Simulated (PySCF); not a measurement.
**Frequency calculation, with input and output: RuH2SO2**

- system: RuH2SO2
- method: RKS-based PBE, Ru def2-SVP with ECP28, S def2-SVP, O def2-SVP, H def2-SVP; non-relativistic Hamiltonian with a scalar-relativistic core potential; density fitting (PySCF 2.14.0)

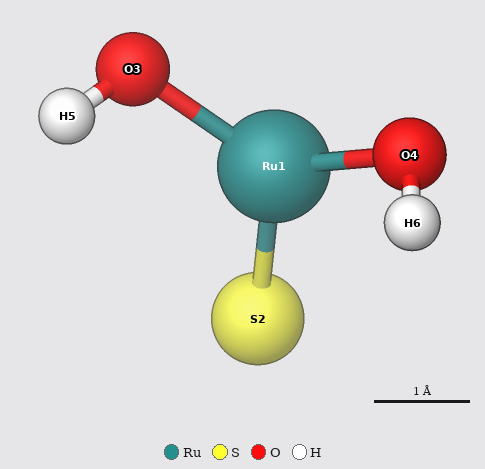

*The input geometry (ball-and-stick view, seen at a tilt; atoms are numbered from 1 in the order of the input). Sticks mark near contacts.*

Bond lengths as drawn: H–O 0.98 Å, O–Ru 1.86 Å and Ru–S 2.06 Å.

### Key numbers

- outcome: converged
- total energy: −644.223491 hartree
- HOMO: −5.00 eV
- LUMO: −4.77 eV
- zero-point energy: 0.027761 hartree
- dipole moment: 2.42 D
- wavenumbers, lowest and highest: 115 and 3608 cm⁻¹
- hardware: 2 threads of Intel Xeon (Granite Rapids), 64 GiB of memory available, shared host
- wall time: 74 s (CPU time 2.3 min)
- peak memory: 1.2 GiB

### Remarks

The run takes a singlet; with an open-shell metal another spin state may lie lower.

### The input
```python
from pyscf import gto, scf, dft
mol = gto.M(atom='''
Ru     0.149172     0.120463     0.093623
S     -1.454096    -0.423250    -1.073172
O     -0.045680     0.347520     1.925410
O      1.887206    -0.168867    -0.489896
H     -0.296678    -0.471945     2.405746
H      2.116519    -1.116652    -0.609751''',
    basis={'Ru': 'def2-SVP', 'S': 'def2-SVP', 'O': 'def2-SVP', 'H': 'def2-SVP'},
    ecp={'Ru': 'def2-SVP'},
    charge=0, spin=0)
mf = dft.RKS(mol, xc='PBE')
mf.grids.atom_grid = (75, 302)
aux = {'Ru': 'def2-universal-JKFIT', 'S': 'def2-universal-JKFIT', 'O': 'def2-universal-JKFIT', 'H': 'def2-universal-JKFIT'}
mf = mf.density_fit(auxbasis=aux)
mf.conv_tol = 1e-09
mf.diis_space = 10
mf.max_cycle = 60
mf.verbose = 4
mf.kernel()
```

The script is an equivalent of the set-up of the self-consistent field. The run itself was carried out by a driver, which started from the orbitals of the step before it where there was one and computed the further properties.

Run as:
```bash
OMP_NUM_THREADS=2 python axn.py task.json out
```

### Log
```
init E= -644.223491229501
  HOMO = -0.183571997087668  LUMO = -0.175194681974868  gap/eV = 0.22796
cycle= 1 E= -644.223491224716  delta_E= 4.78e-09  |g|= 0.000117  |ddm|= 0.000443
  HOMO = -0.183578511968427  LUMO = -0.175191591524455  gap/eV = 0.22822
cycle= 2 E= -644.223491027544  delta_E= 1.97e-07  |g|= 0.00076  |ddm|= 0.00275
  HOMO = -0.183568939500904  LUMO = -0.175190450610073  gap/eV = 0.22799
cycle= 3 E= -644.223491227393  delta_E= -2e-07  |g|= 0.000102  |ddm|= 0.00237
  HOMO = -0.1835724412776  LUMO = -0.175193587820264  gap/eV = 0.22800
cycle= 4 E= -644.223491229603  delta_E= -2.21e-09  |g|= 1.28e-05  |ddm|= 7.82e-05
  HOMO = -0.183572047220816  LUMO = -0.175193449956031  gap/eV = 0.22799
cycle= 5 E= -644.223491229647  delta_E= -4.39e-11  |g|= 3.63e-06  |ddm|= 1.32e-05
  HOMO = -0.183572529496221  LUMO = -0.175193714390582  gap/eV = 0.22800
Extra cycle  E= -644.223491229365  delta_E= 2.83e-10  |g|= 2.63e-05  |ddm|= 0.000128
converged SCF energy = -644.223491229365
```

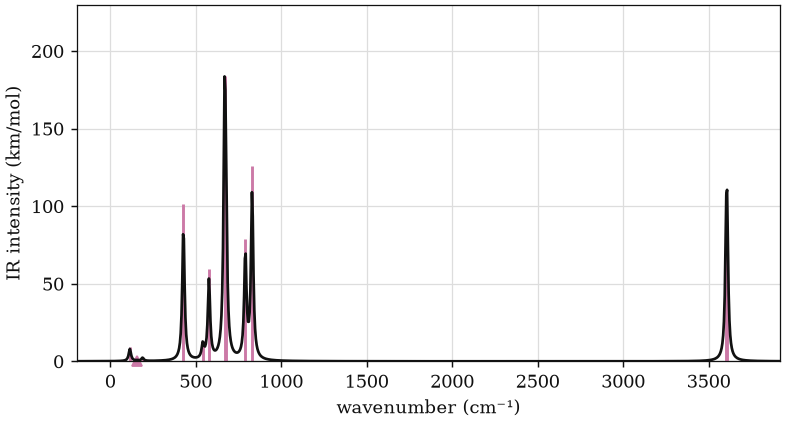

*Harmonic infrared spectrum, unscaled: sticks (degenerate modes added up, dark ones marked on the axis) with a Lorentzian envelope of 16 cm⁻¹ full width, scaled to the tallest stick.*

12 modes from 115 to 3608 cm⁻¹, none imaginary. The strongest line is at 669 cm⁻¹ (184 km/mol). All modes, in cm⁻¹ (km/mol): 115 (9.1), 157 (0.4), 189 (2.4), 428 (101), 542 (10.9), 577 (60), 669 (184), 677 (66), 790 (79), 830 (126), 3603 (60), 3608 (86).

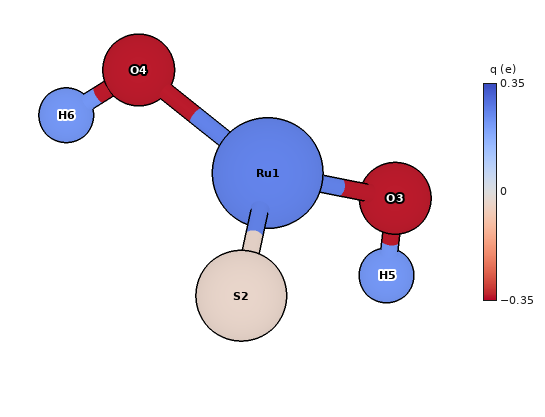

*Mulliken charges, as the colour of each atom (ball-and-stick view, seen at an oblique angle; atoms are numbered from 1 in the order of the input).*

By element: Ru +0.26, S −0.03, O −0.33 and H +0.22 e.
